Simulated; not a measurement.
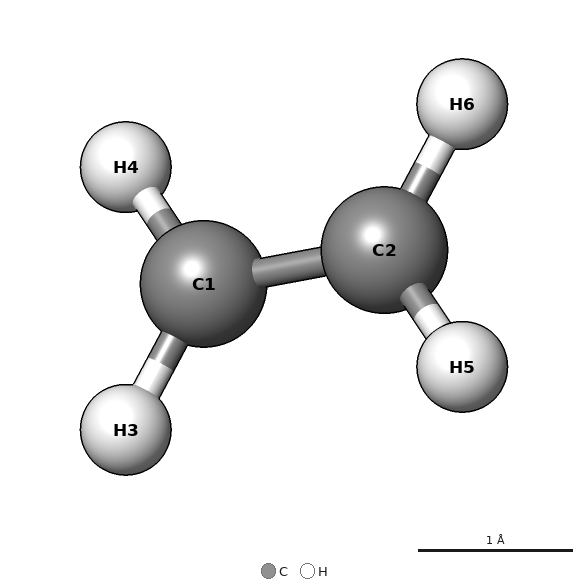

Numbered structure. The computed structure is the end point of a PBE0-D4/def2-TZVP optimisation.

What are the angles C2–C1–H3, H3–C1–H4?

| angle | degrees |
| --- | --- |
| C2–C1–H3 | 121.7 |
| H3–C1–H4 | 116.7 |

Time and hardware: the PBE0-D4/def2-TZVP relaxation behind this took 2.4 s (wall time) on 4 threads of Intel Xeon Platinum 8488C. Shared host; development build.
